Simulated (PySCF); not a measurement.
C6H7Cl3HfS (Hf(C5H4SMe)Cl3)

Input file:

```
{"job": {"kind": "uv", "xc": "B3LYP", "basis": "def2-SVPD", "ip": false, "nstates": 10}, "charge": 0, "multiplicity": 1}
Hf     0.176855    -0.490755    -1.633742
C     -0.127861    -0.378230     0.828757
S     -1.791077    -0.370629     1.373973
C     -2.182278     1.387160     1.348888
C      0.706183     0.716086     0.470153
C      1.933450     0.191366    -0.012392
C      1.861359    -1.217838     0.040642
C      0.587678    -1.575980     0.550021
H     -3.233739     1.457822     1.657738
H     -2.080220     1.797322     0.333920
H     -1.561477     1.945486     2.063519
H      0.446179     1.770070     0.534934
H      2.771550     0.776071    -0.389659
H      2.634642    -1.912269    -0.286772
H      0.212012    -2.587271     0.696072
Cl     1.835091    -0.496417    -3.305134
Cl    -1.136383     1.424621    -2.121702
Cl    -1.108284    -2.419693    -2.071475
```

Run with:

```sh
OMP_NUM_THREADS=1 python probes_run.py task.json out
```

Geometry: PBE0-D3(BJ)/def2-SVP; core potentials replace the inner electrons of Hf.

Theory: B3LYP/def2-SVPD, SCF density, gas phase, scalar-relativistic core potentials on the heavy atoms in PySCF.

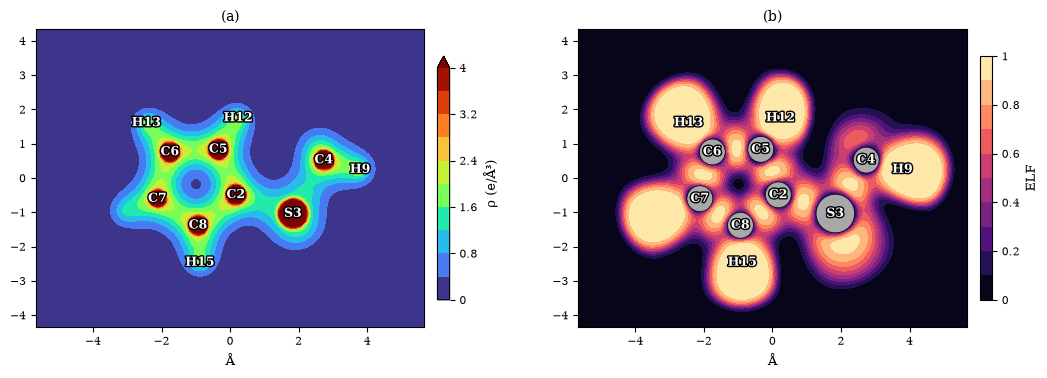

Figure 1. (a) electron density; (b) electron localisation function on the plane of atoms S3, C2 and C5. Grey discs cover the atomic cores in the ELF map.

Read the bonding off the picture.

Atoms in the plane: C, S and H.
C–C (1.41 Å): the density is about 2 e/Å³ at the midpoint; the ELF peaks at about 0.95 between the atoms (localised, covalent bonding).
C–S (1.75 Å): ρ at the midpoint is about 1.4 e/Å³; the ELF peaks at about 0.95 between the atoms (a covalent bond).
C–H (1.09 Å): ρ is about 2 e/Å³ halfway; the ELF climbs to about 1 towards the hydrogen, as it does in any bond to H (an ordinary covalent bond to hydrogen).
C–S (1.80 Å): the density is about 1.3 e/Å³ at the midpoint; the ELF peaks at about 0.95 between the atoms (a shared electron pair).
The ELF also peaks beside S3, away from the bonds: lone-pair regions.

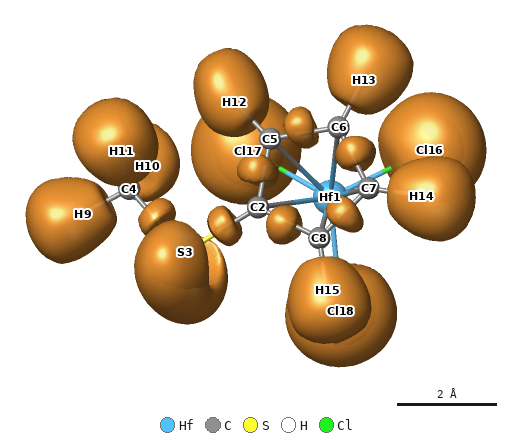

Figure 2. Isosurface of the electron localisation function at 0.8 (orange), seen across its widest extent. Core shells and regions of very low density are left out.

Describe the localisation domains.

At this value the surface marks out five regions between bonded C–C atoms (shared pairs), two regions between bonded C–S atoms (shared pairs), seven regions around hydrogen nuclei, one lobe on S, pointing away from the bonds (lone pairs, which may merge into one lobe) and three regions wrapped around Cl (the valence shell of each).

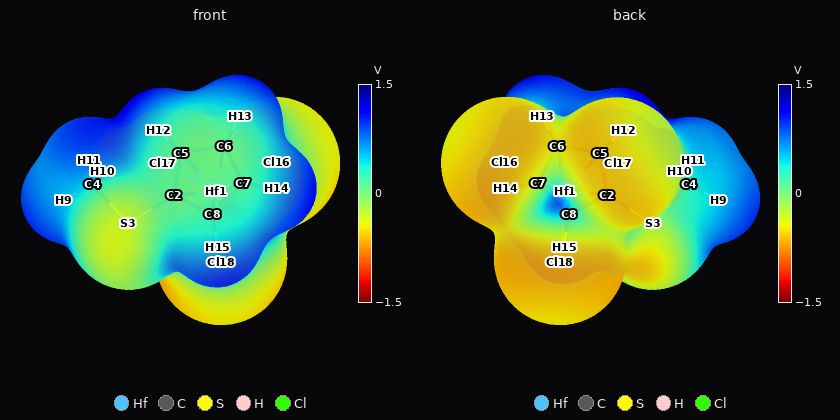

Figure 3. The electrostatic potential painted on the density surface at 0.001 e/bohr³, seen from the front and from behind; red is negative and blue positive.

Describe the electrostatic potential map.

The most negative region (about −0.7 V) lies over Cl16 and Cl18, the most positive (about +1.2 V) over H12.

Timing: the TDDFT B3LYP/def2-SVPD run behind this (18 atoms in its input) needed 3.4 min (wall time) on one thread of Arm Neoverse V1, with a peak memory of 1.6 GiB. The host was shared with other jobs.
